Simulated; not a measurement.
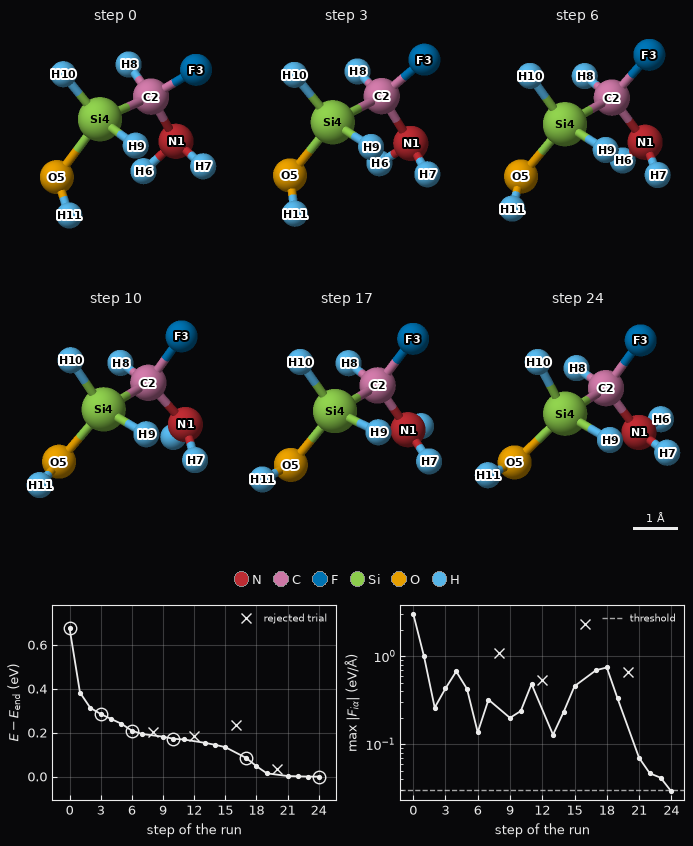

Frames of a relaxation of CH6FNOSi (coarse preliminary run), marked on the history of the run. A ball-and-stick model, seen from a free direction.

The start comes from a force field.

Method: RKS PBE-D4/def2-SVP. Set-up: force threshold 0.03 eV/Å; at most 200 steps.

What happens along the run?

Answer. After 20 accepted moves (24 points after the start) the energy has fallen by 0.675 eV. The largest force component goes from 3.1 to 0.029 eV/Å. The line search rejected the trial steps at points 8, 12, 16, 20 of the run, counted from 0. H6 moves most after the best rigid fit: 1.58 Å. Largest moves by element: H 1.58 Å, F 0.52 Å, Si 0.28 Å, C 0.27 Å, N 0.21 Å, O 0.15 Å. Among the contacts that change: C2–F3 1.335 → 1.452 Å, Si4–H10 1.409 → 1.505 Å, Si4–O5 1.738 → 1.684 Å, N1–H7 1.059 → 1.026 Å. Bond angles that change, for instance: O5–Si4–H9 103.2° → 112.3°, N1–C2–F3 105.4° → 114.0°, C2–N1–H7 106.6° → 113.5°. Among other motions, groups turn about Si4–O5 by about 80°, C2–Si4 by about 25°. From step 0 to 3: H6 moves most (0.28 Å), energy −0.390 eV. From step 3 to 6: H11 moves most (0.37 Å), energy −0.076 eV. From step 6 to 10: H6 moves most (0.35 Å), energy −0.037 eV. From step 10 to 17: H6 moves most (0.45 Å), energy −0.087 eV. From step 17 to 24: H atoms move most (0.27 Å), energy −0.085 eV.

```csv
step,"E − E(0), eV","largest force component, eV/Å",note
0,0.0000,3.0533,
1,-0.2922,1.0028,
2,-0.3620,0.2611,
3,-0.3896,0.4314,
4,-0.4124,0.6737,
5,-0.4342,0.4266,
6,-0.4657,0.1366,
7,-0.4809,0.3217,
8,-0.4709,1.0938,rejected
9,-0.4929,0.1997,
10,-0.5025,0.2391,
11,-0.5058,0.4839,
12,-0.4902,0.5311,rejected
13,-0.5208,0.1285,
14,-0.5298,0.2355,
15,-0.5406,0.4580,
16,-0.4402,2.3121,rejected
17,-0.5895,0.6953,
18,-0.6273,0.7466,
19,-0.6599,0.3319,
20,-0.6397,0.6569,rejected
21,-0.6722,0.0703,
22,-0.6735,0.0468,
23,-0.6747,0.0418,
24,-0.6749,0.0292,
```

Time and hardware: the run behind this (11 atoms in its input) took 33 s on 4 threads of Arm Neoverse V1. The command was `dft run in.yaml --threads 4 --pin off --events-out ev --progress --plain --max-ram 10444MiB`. The host was shared, so the time is rough. The program was a development build.
